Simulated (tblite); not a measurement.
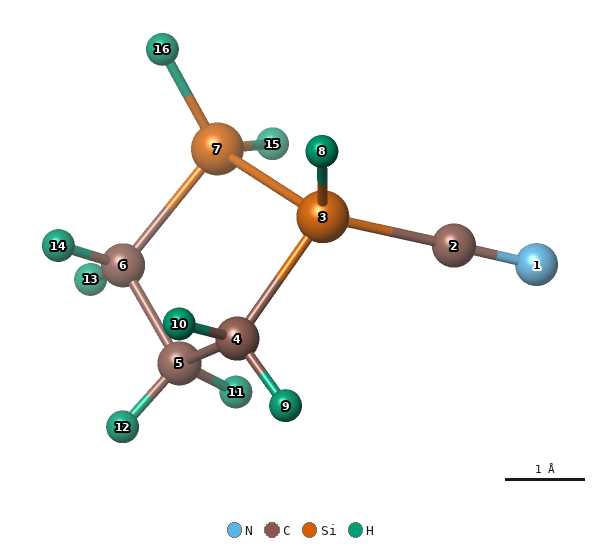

Figure 1. The input geometry (ball-and-stick view, seen at a tilt; atoms are numbered from 1 in the order of the input).

**Run report: C4H9NSi2, geometry relaxation (part 1 of 2)**

The run: geometry relaxation of C4H9NSi2. Method and program: GFN2-xTB geometry optimisation, gas phase (tblite 0.8.0).

**Input**
```
{"job": {"kind": "relax", "xc": "GFN2-xTB", "basis": "xTB"}, "charge": 0, "multiplicity": 1}
N      3.413700     0.937200    -1.453400
C      2.595100     0.763200    -0.646000
Si     1.319000     0.447900     0.673700
C      0.461800    -1.246900     0.489200
C     -0.707100    -1.178700    -0.496500
C     -1.642100    -0.000600    -0.157300
Si    -0.631700     1.610100     0.058200
H      1.745500     0.707300     2.080800
H      1.197300    -2.008600     0.179100
H      0.080800    -1.554200     1.487100
H     -0.318500    -1.055400    -1.525100
H     -1.274700    -2.119200    -0.489300
H     -2.398100     0.135900    -0.925200
H     -2.156700    -0.212400     0.782100
H     -0.493100     2.331000    -1.230800
H     -1.198700     2.452300     1.161900
```

The first line tells a small driver script what to run in tblite; the rest is the geometry in Å.

Run on 1 CPU thread, shared host.

Launch command:
```bash
OMP_NUM_THREADS=1 python <driver script> task.json out
```

**Log**
```
step      E/eV     max force
  0    -529.33320    1.887
  1    -529.29764    5.744
  2    -529.41568    0.500
  3    -529.43785    0.462
  4    -529.46634    0.592
  5    -529.47534    0.362
  6    -529.49357    0.269
  7    -529.50041    0.335
  8    -529.50958    0.266
  9    -529.51466    0.158
 10    -529.51874    0.140
 11    -529.52212    0.142
 12    -529.52540    0.133
 13    -529.52818    0.132
 14    -529.53036    0.106
 15    -529.53183    0.087
 16    -529.53289    0.089
 17    -529.53375    0.070
 18    -529.53449    0.063
 19    -529.53510    0.059
 20    -529.53555    0.050
 21    -529.53590    0.050
 22    -529.53626    0.042
 23    -529.53665    0.054
 24    -529.53699    0.048
 25    -529.53723    0.033
 26    -529.53742    0.037
 27    -529.53766    0.049
 28    -529.53796    0.061
 29    -529.53823    0.048
 30    -529.53842    0.029
 31    -529.53858    0.032
 32    -529.53876    0.051
 33    -529.53896    0.056
 34    -529.53911    0.036
 35    -529.53920    0.023
 36    -529.53928    0.025
 37    -529.53940    0.040
 38    -529.53956    0.045
 39    -529.53974    0.033
 40    -529.53991    0.033
 41    -529.54005    0.032
 42    -529.54018    0.040
 43    -529.54028    0.030
 44    -529.54036    0.018
 45    -529.54042    0.020
 46    -529.54047    0.023
 47    -529.54052    0.021
 48    -529.54055    0.011
 49    -529.54056    0.007
```

**Trajectory as extended XYZ (Å, eV, eV/Å), 30 of the 50 frames kept, from step=0 to step=49**
```
16
Properties=species:S:1:pos:R:3:forces:R:3 step=0 energy=-529.33320
N     3.4137    0.9372   -1.4534   -1.4020  -0.2010   1.2470
C     2.5951    0.7632   -0.6460    1.5810  -0.0240  -0.9920
Si    1.3190    0.4479    0.6737   -0.8890   0.7370   0.3050
C     0.4618   -1.2469    0.4892    0.3240  -0.5700   0.3180
C    -0.7071   -1.1787   -0.4965   -0.0400   0.3020  -0.2570
C    -1.6421   -0.0006   -0.1573    0.2560   0.0260   0.0410
Si   -0.6317    1.6101    0.0582    0.4070   0.1890   0.2230
H     1.7455    0.7073    2.0808    0.2630  -0.2050  -0.5300
H     1.1973   -2.0086    0.1791   -0.4170   0.0530   0.0710
H     0.0808   -1.5542    1.4871    0.1980   0.1140  -0.5230
H    -0.3185   -1.0554   -1.5251   -0.1010   0.0240   0.3710
H    -1.2747   -2.1192   -0.4893    0.1130   0.1270   0.0770
H    -2.3981    0.1359   -0.9252   -0.1180  -0.2210  -0.0550
H    -2.1567   -0.2124    0.7821   -0.0630  -0.0790  -0.0720
H    -0.4931    2.3310   -1.2308   -0.2140  -0.0490   0.3260
H    -1.1987    2.4523    1.1619    0.1000  -0.2220  -0.5480
16
Properties=species:S:1:pos:R:3:forces:R:3 step=2 energy=-529.41568
N     3.4043    0.9378   -1.4478   -0.1220   0.0300   0.0300
C     2.6070    0.7565   -0.6430    0.0380  -0.2570   0.4270
Si    1.2986    0.4660    0.6790   -0.3860   0.2970  -0.0440
C     0.4689   -1.2587    0.4956   -0.0350   0.2750  -0.1880
C    -0.7076   -1.1720   -0.5012    0.1020  -0.0040   0.2680
C    -1.6363    0.0006   -0.1566    0.0240   0.1360  -0.0260
Si   -0.6219    1.6145    0.0635    0.1310   0.0540   0.0380
H     1.7525    0.7021    2.0677    0.2840  -0.1400  -0.3310
H     1.1877   -2.0084    0.1805   -0.0520  -0.2420  -0.0530
H     0.0853   -1.5519    1.4751    0.0190  -0.0680  -0.0510
H    -0.3206   -1.0545   -1.5166    0.0350   0.0830   0.0350
H    -1.2718   -2.1158   -0.4874    0.0860   0.1520   0.0470
H    -2.4006    0.1303   -0.9262    0.0320  -0.1760   0.0570
H    -2.1581   -0.2144    0.7802   -0.0050  -0.0580  -0.0860
H    -0.4986    2.3299   -1.2226   -0.1730   0.0030   0.2360
H    -1.1963    2.4470    1.1482    0.0220  -0.0830  -0.3580
16
Properties=species:S:1:pos:R:3:forces:R:3 step=3 energy=-529.43785
N     3.4015    0.9385   -1.4471   -0.3530  -0.0450   0.2940
C     2.6089    0.7511   -0.6350    0.2420  -0.1580   0.1460
Si    1.2891    0.4737    0.6792   -0.1850   0.1430  -0.0640
C     0.4695   -1.2563    0.4938    0.0110   0.2120  -0.1250
C    -0.7061   -1.1709   -0.4977    0.0780   0.0510   0.1300
C    -1.6350    0.0029   -0.1569    0.0160   0.0870   0.0130
Si   -0.6182    1.6160    0.0649   -0.0050   0.0160  -0.0400
H     1.7581    0.6991    2.0603    0.2790  -0.1180  -0.2620
H     1.1853   -2.0121    0.1799   -0.0570  -0.1610  -0.0490
H     0.0864   -1.5526    1.4723    0.0160  -0.0550  -0.0240
H    -0.3204   -1.0531   -1.5147    0.0330   0.0780   0.0460
H    -1.2700   -2.1128   -0.4863    0.0550   0.1060   0.0600
H    -2.4005    0.1266   -0.9254    0.0360  -0.1480   0.0360
H    -2.1584   -0.2157    0.7785    0.0030  -0.0340  -0.0740
H    -0.5022    2.3298   -1.2175   -0.1510   0.0380   0.1680
H    -1.1956    2.4448    1.1403   -0.0190  -0.0120  -0.2570
16
Properties=species:S:1:pos:R:3:forces:R:3 step=5 energy=-529.47534
N     3.3846    0.9383   -1.4361   -0.2260  -0.0830   0.2710
C     2.6173    0.7318   -0.6054    0.1420  -0.0250  -0.0020
Si    1.2675    0.4924    0.6765    0.2400  -0.2120  -0.0130
C     0.4742   -1.2468    0.4881    0.0480  -0.0500   0.0590
C    -0.7008   -1.1635   -0.4901   -0.0020   0.0780  -0.0920
C    -1.6312    0.0096   -0.1560   -0.0380  -0.0670   0.0180
Si   -0.6154    1.6192    0.0636   -0.2440  -0.0590  -0.1330
H     1.7848    0.6870    2.0332    0.2580  -0.0540  -0.0550
H     1.1757   -2.0238    0.1766   -0.0460   0.0600  -0.0440
H     0.0902   -1.5554    1.4642    0.0270   0.0150   0.0100
H    -0.3185   -1.0461   -1.5075    0.0450   0.0760  -0.0150
H    -1.2642   -2.1025   -0.4804    0.0050   0.0260   0.0680
H    -2.3988    0.1121   -0.9232    0.0220  -0.0570  -0.0280
H    -2.1590   -0.2192    0.7725   -0.0010   0.0150   0.0290
H    -0.5171    2.3334   -1.2015   -0.0910   0.1600  -0.1010
H    -1.1970    2.4425    1.1141   -0.1390   0.1770   0.0280
16
Properties=species:S:1:pos:R:3:forces:R:3 step=7 energy=-529.50041
N     3.3649    0.9336   -1.4167    0.2710   0.0180  -0.1960
C     2.6252    0.7120   -0.5718   -0.0870  -0.0340   0.0820
Si    1.2690    0.4885    0.6746   -0.1090  -0.0770   0.1510
C     0.4797   -1.2430    0.4873   -0.0700  -0.1310   0.0330
C    -0.6962   -1.1535   -0.4893    0.0140  -0.0570  -0.0310
C    -1.6328    0.0087   -0.1548   -0.0710  -0.0870  -0.0180
Si   -0.6326    1.6171    0.0527    0.0300   0.0530   0.0510
H     1.8294    0.6730    2.0086    0.2200  -0.0230   0.0910
H     1.1659   -2.0284    0.1695    0.0440   0.0570  -0.0530
H     0.0951   -1.5565    1.4601    0.0040   0.0190   0.0630
H    -0.3126   -1.0334   -1.5050    0.0260   0.0510  -0.0410
H    -1.2588   -2.0918   -0.4704    0.0060  -0.0200  -0.0100
H    -2.3960    0.0959   -0.9244   -0.0690  -0.0180  -0.0820
H    -2.1598   -0.2210    0.7713   -0.0260  -0.0020   0.0880
H    -0.5371    2.3510   -1.1993   -0.0700   0.1320  -0.1530
H    -1.2108    2.4568    1.0963   -0.1130   0.1190   0.0240
16
Properties=species:S:1:pos:R:3:forces:R:3 step=8 energy=-529.50958
N     3.3618    0.9310   -1.4106    0.2340  -0.0040  -0.1270
C     2.6299    0.7038   -0.5594   -0.0490   0.0000  -0.0420
Si    1.2676    0.4820    0.6793   -0.1390   0.0560   0.1400
C     0.4794   -1.2460    0.4883   -0.0790  -0.0530   0.0020
C    -0.6938   -1.1513   -0.4905   -0.0170  -0.0750   0.0130
C    -1.6365    0.0047   -0.1550   -0.0410   0.0020  -0.0190
Si   -0.6404    1.6177    0.0490    0.0960   0.1290   0.0540
H     1.8567    0.6664    2.0020    0.1700  -0.0280   0.0970
H     1.1635   -2.0278    0.1644    0.0810   0.0050  -0.0410
H     0.0972   -1.5562    1.4613   -0.0250  -0.0300   0.0810
H    -0.3088   -1.0260   -1.5059    0.0060   0.0200  -0.0080
H    -1.2565   -2.0882   -0.4663    0.0010  -0.0650  -0.0700
H    -2.3971    0.0885   -0.9279   -0.0780  -0.0220  -0.0490
H    -2.1611   -0.2216    0.7743   -0.0240  -0.0180   0.0440
H    -0.5480    2.3639   -1.2048   -0.0650   0.0380  -0.0380
H    -1.2214    2.4681    1.0906   -0.0690   0.0440  -0.0370
16
Properties=species:S:1:pos:R:3:forces:R:3 step=10 energy=-529.51874
N     3.3679    0.9268   -1.4068    0.0640  -0.0600   0.0730
C     2.6339    0.6979   -0.5552   -0.0520   0.0380  -0.1150
Si    1.2628    0.4784    0.6904    0.0380   0.1280   0.0070
C     0.4756   -1.2518    0.4902    0.0000   0.0550   0.0170
C    -0.6936   -1.1526   -0.4919   -0.0540  -0.0070   0.0360
C    -1.6419    0.0016   -0.1559    0.0160   0.0870  -0.0050
Si   -0.6441    1.6247    0.0476    0.0370   0.0630   0.0060
H     1.8908    0.6588    2.0019    0.0820  -0.0450   0.0250
H     1.1658   -2.0260    0.1578    0.0390   0.0090   0.0140
H     0.0976   -1.5582    1.4668   -0.0310  -0.0830   0.0170
H    -0.3052   -1.0185   -1.5068   -0.0200  -0.0210   0.0520
H    -1.2548   -2.0894   -0.4671   -0.0110  -0.0810  -0.1140
H    -2.4022    0.0809   -0.9333   -0.0290  -0.0190   0.0410
H    -2.1633   -0.2229    0.7789    0.0010  -0.0070  -0.0550
H    -0.5615    2.3777   -1.2121   -0.0490  -0.0490   0.0780
H    -1.2355    2.4815    1.0842   -0.0330  -0.0090  -0.0770
16
Properties=species:S:1:pos:R:3:forces:R:3 step=12 energy=-529.52540
N     3.3798    0.9198   -1.4014    0.0010  -0.0730   0.1080
C     2.6310    0.6971   -0.5606   -0.0810   0.0410  -0.0490
Si    1.2612    0.4852    0.6991    0.1190   0.0160  -0.0580
C     0.4729   -1.2527    0.4934    0.0370   0.0770   0.0370
C    -0.6971   -1.1542   -0.4904   -0.0010   0.0360   0.0220
C    -1.6443    0.0050   -0.1569    0.0340   0.0060   0.0050
Si   -0.6430    1.6335    0.0482   -0.0520  -0.0870  -0.0060
H     1.9192    0.6505    2.0042    0.0140  -0.0440  -0.0570
H     1.1700   -2.0229    0.1549   -0.0360   0.0800   0.0610
H     0.0957   -1.5654    1.4713    0.0050  -0.0600  -0.0630
H    -0.3045   -1.0153   -1.5034   -0.0170  -0.0240   0.0510
H    -1.2545   -2.0962   -0.4765    0.0000   0.0100  -0.0710
H    -2.4080    0.0750   -0.9340    0.0210   0.0210   0.0720
H    -2.1648   -0.2239    0.7782    0.0100   0.0310  -0.0610
H    -0.5739    2.3834   -1.2122   -0.0210  -0.0370   0.0480
H    -1.2474    2.4900    1.0747   -0.0340   0.0080  -0.0380
16
Properties=species:S:1:pos:R:3:forces:R:3 step=14 energy=-529.53036
N     3.3899    0.9098   -1.3911    0.0540  -0.0440   0.0040
C     2.6231    0.6978   -0.5653   -0.0620   0.0200   0.0110
Si    1.2651    0.4924    0.7026   -0.0120  -0.0640  -0.0120
C     0.4727   -1.2477    0.4975   -0.0080   0.0210   0.0120
C    -0.6990   -1.1533   -0.4872    0.0520   0.0150  -0.0110
C    -1.6440    0.0078   -0.1574    0.0070  -0.0750   0.0100
Si   -0.6449    1.6350    0.0487   -0.0430  -0.0930   0.0280
H     1.9440    0.6404    2.0006   -0.0130  -0.0280  -0.0730
H     1.1709   -2.0159    0.1564   -0.0200   0.0860   0.0440
H     0.0948   -1.5750    1.4705    0.0190   0.0000  -0.0420
H    -0.3046   -1.0137   -1.4976    0.0210   0.0050  -0.0110
H    -1.2536   -2.0996   -0.4878    0.0200   0.0790   0.0090
H    -2.4113    0.0713   -0.9302    0.0210   0.0530   0.0170
H    -2.1656   -0.2229    0.7741   -0.0090   0.0340   0.0270
H    -0.5858    2.3856   -1.2084    0.0030  -0.0170  -0.0120
H    -1.2592    2.4969    1.0633   -0.0320   0.0080  -0.0020
16
Properties=species:S:1:pos:R:3:forces:R:3 step=15 energy=-529.53183
N     3.3934    0.9053   -1.3868    0.0660  -0.0330  -0.0240
C     2.6196    0.6985   -0.5666   -0.0330   0.0100   0.0080
Si    1.2665    0.4929    0.7030   -0.0740  -0.0460   0.0050
C     0.4726   -1.2452    0.4990   -0.0250  -0.0030  -0.0040
C    -0.6983   -1.1525   -0.4863    0.0440   0.0050  -0.0220
C    -1.6437    0.0069   -0.1573   -0.0100  -0.0590   0.0150
Si   -0.6470    1.6329    0.0493   -0.0180  -0.0390   0.0330
H     1.9514    0.6365    1.9972   -0.0100  -0.0210  -0.0560
H     1.1705   -2.0117    0.1580    0.0160   0.0530   0.0200
H     0.0950   -1.5781    1.4691    0.0080   0.0160  -0.0050
H    -0.3041   -1.0130   -1.4960    0.0380   0.0190  -0.0350
H    -1.2527   -2.0985   -0.4911    0.0210   0.0650   0.0300
H    -2.4116    0.0714   -0.9283    0.0110   0.0490  -0.0100
H    -2.1661   -0.2216    0.7733   -0.0150   0.0170   0.0560
H    -0.5895    2.3858   -1.2072    0.0080  -0.0270  -0.0100
H    -1.2637    2.4993    1.0595   -0.0260  -0.0050  -0.0010
16
Properties=species:S:1:pos:R:3:forces:R:3 step=17 energy=-529.53375
N     3.4002    0.8976   -1.3815    0.0160  -0.0320   0.0070
C     2.6147    0.7002   -0.5695    0.0190  -0.0030  -0.0180
Si    1.2646    0.4915    0.7036   -0.0630   0.0270  -0.0140
C     0.4712   -1.2425    0.5006   -0.0130  -0.0220  -0.0150
C    -0.6956   -1.1511   -0.4868   -0.0060   0.0080  -0.0240
C    -1.6441    0.0035   -0.1562   -0.0250   0.0240   0.0200
Si   -0.6507    1.6290    0.0514    0.0010   0.0440   0.0130
H     1.9601    0.6305    1.9905   -0.0040  -0.0140  -0.0230
H     1.1716   -2.0039    0.1607    0.0620  -0.0100  -0.0140
H     0.0954   -1.5810    1.4678   -0.0200   0.0210   0.0380
H    -0.3011   -1.0110   -1.4962    0.0410   0.0320  -0.0340
H    -1.2508   -2.0944   -0.4934    0.0080  -0.0050   0.0280
H    -2.4114    0.0742   -0.9267    0.0010   0.0210  -0.0190
H    -2.1674   -0.2196    0.7754   -0.0080  -0.0230   0.0420
H    -0.5936    2.3842   -1.2062    0.0120  -0.0490   0.0120
H    -1.2708    2.5018    1.0550   -0.0190  -0.0210   0.0010
16
Properties=species:S:1:pos:R:3:forces:R:3 step=19 energy=-529.53510
N     3.4067    0.8898   -1.3778   -0.0270  -0.0320   0.0360
C     2.6116    0.7014   -0.5726    0.0240  -0.0140  -0.0110
Si    1.2595    0.4924    0.7026    0.0250   0.0410  -0.0350
C     0.4696   -1.2423    0.5010    0.0210  -0.0060  -0.0040
C    -0.6941   -1.1494   -0.4889   -0.0260   0.0130  -0.0010
C    -1.6458    0.0026   -0.1540   -0.0050   0.0480   0.0090
Si   -0.6533    1.6288    0.0542   -0.0170   0.0370  -0.0010
H     1.9650    0.6255    1.9842   -0.0060  -0.0060  -0.0090
H     1.1764   -1.9986    0.1621    0.0340  -0.0200  -0.0130
H     0.0943   -1.5815    1.4689   -0.0180   0.0200   0.0080
H    -0.2965   -1.0075   -1.4982    0.0060   0.0280   0.0120
H    -1.2488   -2.0919   -0.4934   -0.0030  -0.0340  -0.0040
H    -2.4112    0.0780   -0.9266   -0.0030  -0.0010   0.0070
H    -2.1687   -0.2197    0.7796    0.0090  -0.0370  -0.0130
H    -0.5952    2.3794   -1.2049    0.0140  -0.0340  -0.0050
H    -1.2771    2.5021    1.0524   -0.0270  -0.0030   0.0230
16
Properties=species:S:1:pos:R:3:forces:R:3 step=20 energy=-529.53555
N     3.4089    0.8864   -1.3762   -0.0160  -0.0260   0.0200
C     2.6107    0.7013   -0.5735    0.0120  -0.0190   0.0040
Si    1.2580    0.4939    0.7015    0.0380   0.0210  -0.0250
C     0.4695   -1.2424    0.5010    0.0250   0.0070  -0.0010
C    -0.6942   -1.1485   -0.4896   -0.0130   0.0070   0.0110
C    -1.6466    0.0035   -0.1530    0.0060   0.0220   0.0010
Si   -0.6544    1.6298    0.0553   -0.0210   0.0170   0.0030
H     1.9665    0.6236    1.9817   -0.0080  -0.0010  -0.0060
H     1.1791   -1.9973    0.1622    0.0060  -0.0080  -0.0040
H     0.0935   -1.5811    1.4696   -0.0060   0.0220  -0.0150
H    -0.2947   -1.0055   -1.4987   -0.0130   0.0230   0.0290
H    -1.2482   -2.0918   -0.4935   -0.0010  -0.0200  -0.0160
H    -2.4112    0.0793   -0.9264   -0.0050  -0.0020   0.0160
H    -2.1690   -0.2207    0.7808    0.0110  -0.0320  -0.0270
H    -0.5954    2.3767   -1.2045    0.0140  -0.0180  -0.0220
H    -1.2800    2.5020    1.0520   -0.0310   0.0080   0.0330
16
Properties=species:S:1:pos:R:3:forces:R:3 step=22 energy=-529.53626
N     3.4122    0.8795   -1.3730    0.0240  -0.0150  -0.0260
C     2.6097    0.6998   -0.5741    0.0030  -0.0230   0.0170
Si    1.2573    0.4972    0.6988    0.0010  -0.0130   0.0130
C     0.4706   -1.2417    0.5008    0.0080   0.0230  -0.0060
C    -0.6946   -1.1469   -0.4898    0.0200  -0.0060   0.0170
C    -1.6473    0.0054   -0.1515    0.0140  -0.0340  -0.0070
Si   -0.6574    1.6321    0.0573   -0.0110  -0.0050   0.0160
H     1.9692    0.6204    1.9773   -0.0060   0.0090   0.0030
H     1.1831   -1.9955    0.1622   -0.0320   0.0120   0.0070
H     0.0921   -1.5794    1.4695    0.0170   0.0230  -0.0310
H    -0.2928   -1.0011   -1.4977   -0.0270   0.0140   0.0240
H    -1.2471   -2.0924   -0.4948    0.0080   0.0190  -0.0220
H    -2.4116    0.0811   -0.9252   -0.0080  -0.0020   0.0170
H    -2.1689   -0.2241    0.7811    0.0030  -0.0160  -0.0180
H    -0.5952    2.3719   -1.2054    0.0110   0.0020  -0.0340
H    -1.2866    2.5026    1.0530   -0.0260   0.0130   0.0300
16
Properties=species:S:1:pos:R:3:forces:R:3 step=24 energy=-529.53699
N     3.4165    0.8703   -1.3704    0.0300  -0.0120  -0.0350
C     2.6100    0.6964   -0.5744    0.0160  -0.0170   0.0020
Si    1.2567    0.4999    0.6966   -0.0260  -0.0050   0.0280
C     0.4723   -1.2392    0.5000   -0.0150   0.0210  -0.0100
C    -0.6938   -1.1454   -0.4891    0.0200  -0.0010  -0.0050
C    -1.6473    0.0054   -0.1501    0.0010  -0.0320   0.0030
Si   -0.6619    1.6347    0.0604    0.0030  -0.0050   0.0090
H     1.9720    0.6175    1.9728   -0.0010   0.0170   0.0210
H     1.1853   -1.9929    0.1626   -0.0350   0.0090   0.0050
H     0.0918   -1.5756    1.4674    0.0230   0.0120  -0.0030
H    -0.2924   -0.9947   -1.4951   -0.0120   0.0050  -0.0190
H    -1.2451   -2.0917   -0.4976    0.0150   0.0270  -0.0150
H    -2.4127    0.0828   -0.9226   -0.0030  -0.0110   0.0070
H    -2.1686   -0.2293    0.7804   -0.0100  -0.0050   0.0130
H    -0.5943    2.3665   -1.2087    0.0020  -0.0010   0.0010
H    -1.2961    2.5043    1.0563   -0.0070  -0.0030  -0.0010
16
Properties=species:S:1:pos:R:3:forces:R:3 step=25 energy=-529.53723
N     3.4182    0.8672   -1.3703    0.0140  -0.0160  -0.0190
C     2.6109    0.6948   -0.5745    0.0180  -0.0130  -0.0040
Si    1.2561    0.5005    0.6965   -0.0090   0.0100   0.0160
C     0.4726   -1.2380    0.4995   -0.0140   0.0150  -0.0060
C    -0.6930   -1.1449   -0.4890    0.0060   0.0090  -0.0160
C    -1.6472    0.0046   -0.1496   -0.0080  -0.0090   0.0090
Si   -0.6634    1.6354    0.0616    0.0020  -0.0050   0.0010
H     1.9725    0.6172    1.9720    0.0000   0.0180   0.0240
H     1.1850   -1.9919    0.1628   -0.0230   0.0020  -0.0010
H     0.0923   -1.5739    1.4666    0.0170   0.0060   0.0120
H    -0.2927   -0.9926   -1.4947   -0.0020   0.0030  -0.0330
H    -1.2442   -2.0909   -0.4989    0.0130   0.0130  -0.0120
H    -2.4130    0.0830   -0.9216   -0.0010  -0.0160   0.0040
H    -2.1687   -0.2311    0.7804   -0.0110  -0.0040   0.0190
H    -0.5937    2.3648   -1.2100   -0.0020  -0.0050   0.0190
H    -1.2992    2.5047    1.0578    0.0000  -0.0100  -0.0130
```

The GFN2-xTB geometry optimisation behind this (16 atoms in its input) took 0.41 s (wall time) on one thread of Arm Neoverse V1, with a peak memory of 0.17 GiB. The machine was shared with other jobs.
